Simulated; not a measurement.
# States layer by layer in five layers of 2H-ZrCl₂

The density of states of five layers of 2H-ZrCl₂, projected onto the atoms of each layer (PBE-D3(BJ), 18 × 18 k-points in the plane). Symbols along the top name the layers, the dashed line is the valence edge. The brightest or darkest 1 % of values share one colour.

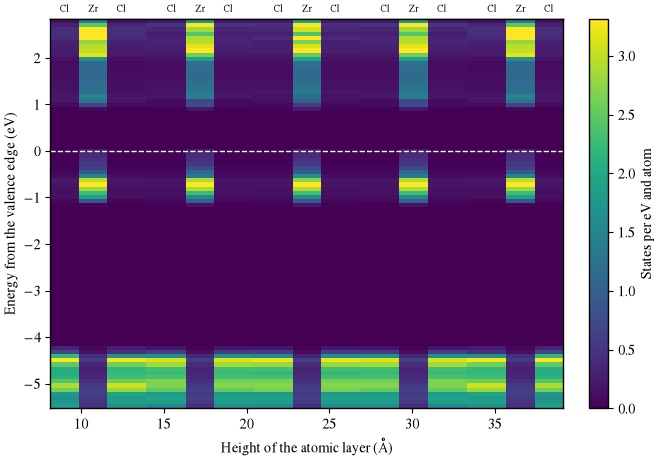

On this mesh of k-points the gap is 0.81 eV, and no layer has states in it. In the top 1 eV of the valence band five of the Zr layers have the most states per atom (1.52 per eV), in the lowest 1 eV of the conduction band five of the Zr layers (0.96). Only some of the empty bands were computed, so the map stops below the last of them and may lack states near its top. Whether such a sheet can be made isn't tested here.

Cost of the run (SCF, bands and DOS, PBE-D3(BJ), ZrCl2, 15 atoms, k-mesh 18×18×1, cutoff 420 eV): 95 s of wall time on 4 threads of Arm Neoverse V1, shared host.
